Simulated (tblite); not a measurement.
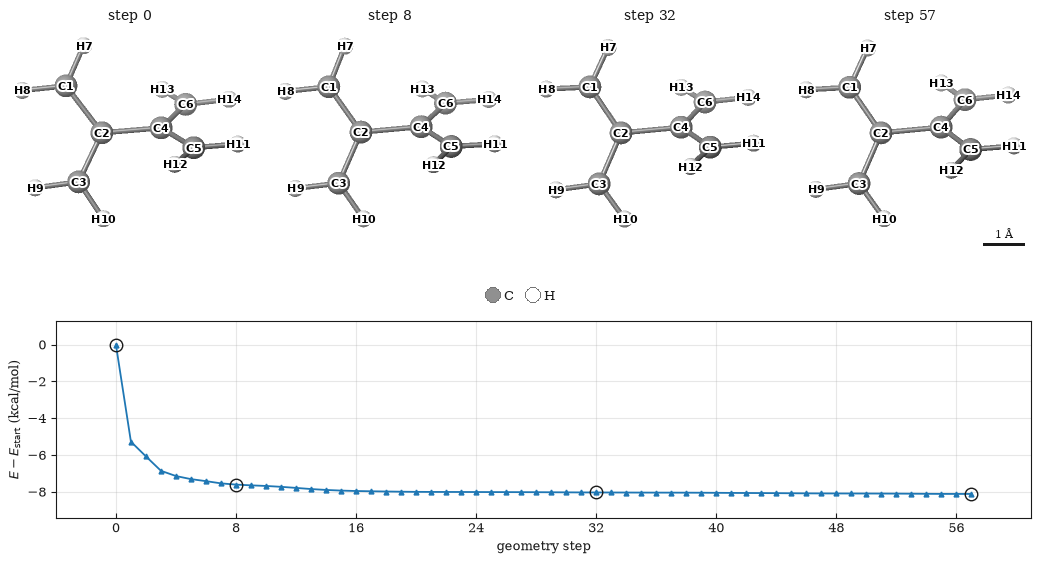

Frames of a relaxation of C6H8 (multiplicity 3), marked on the history of the run. A ball-and-stick model, seen at a tilt.

Level of theory: GFN2-xTB geometry optimisation, gas phase in tblite. 

What happens along the run?

The largest moves after the best rigid fit, 0.22 Å, are those of H7 and H12. Largest moves by element: H 0.22 Å, C 0.12 Å. Near-neighbour distances that change, for instance: C1–C2 1.462 → 1.377 Å, C4–C5 1.451 → 1.377 Å, C4–C6 1.334 → 1.377 Å, C2–C3 1.346 → 1.377 Å. Bond angles that change, for instance: C1–C2–C3 117.4° → 122.5°, C1–C2–C4 122.6° → 118.8°, C5–C4–C6 119.0° → 122.5°. After 57 geometry steps the energy has fallen by 8.11 kcal/mol. From step 0 to 8: H8 moves most (0.08 Å), energy −7.61 kcal/mol. From step 8 to 32: H atoms move most (0.11 Å), energy −0.43 kcal/mol. From step 32 to 57: H atoms move most (0.12 Å), energy −0.08 kcal/mol.

| step | E − E(0), kcal/mol |
| --- | --- |
| 0 | 0.00 |
| 1 | -5.27 |
| 2 | -6.07 |
| 3 | -6.85 |
| 4 | -7.14 |
| 5 | -7.31 |
| 6 | -7.42 |
| 7 | -7.54 |
| 8 | -7.61 |
| 9 | -7.65 |
| 10 | -7.68 |
| 12 | -7.79 |
| 15 | -7.93 |
| 17 | -7.97 |
| 20 | -8.00 |
| 22 | -8.01 |
| 25 | -8.01 |
| 27 | -8.02 |
| 30 | -8.03 |
| 32 | -8.03 |
| 35 | -8.04 |
| 37 | -8.04 |
| 40 | -8.05 |
| 42 | -8.06 |
| 45 | -8.08 |
| 47 | -8.09 |
| 50 | -8.09 |
| 52 | -8.10 |
| 55 | -8.11 |
| 57 | -8.11 |

Timing: the GFN2-xTB geometry optimisation behind this (14 atoms in its input) took 0.2 s (wall time) on one thread of Arm Neoverse V2, with a peak memory of 0.17 GiB. The host was shared with other jobs.
